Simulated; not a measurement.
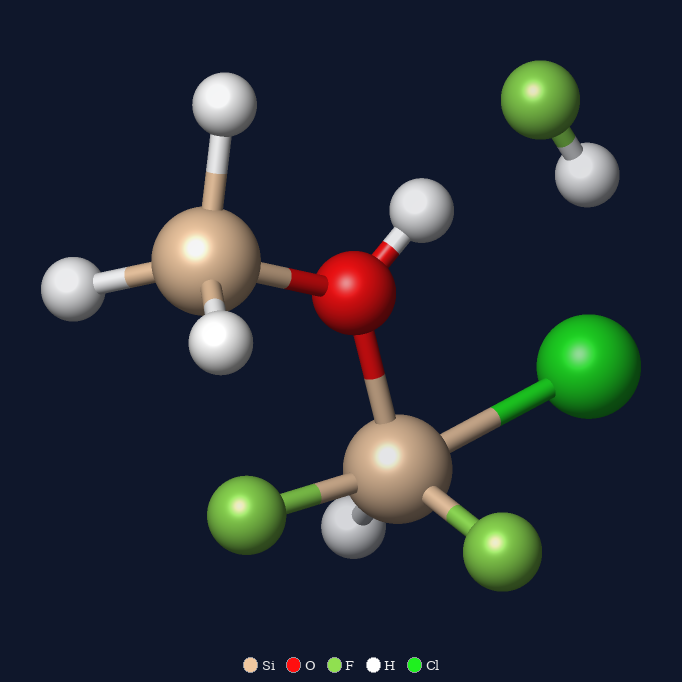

The picture shows a molecular structure as a ball-and-stick model.

The computed structure is the end point of a PBE0-D4/def2-TZVP optimisation. No frequency run is at hand to confirm it as a minimum.

Count the atoms of each element.

ClF₃H₆OSi₂, 13 atoms: 1 chlorine, 3 fluorine, 6 hydrogen, 1 oxygen and 2 silicon. Judged by distances it falls into 2 fragments: ClF2H5OSi2, HF.

Which point group does it belong to?

C1.

How many bonds of each kind are drawn?

4 Si–H, 2 O–Si, 2 F–Si, 1 Cl–Si, 1 F–H, 1 O–H. Sticks follow a distance rule.

Time and hardware: the PBE0-D4/def2-TZVP run behind this took 55 s of wall time on one NVIDIA H100 GPU, with 5 threads of AMD EPYC 7R13. Shared host and GPU; development build.
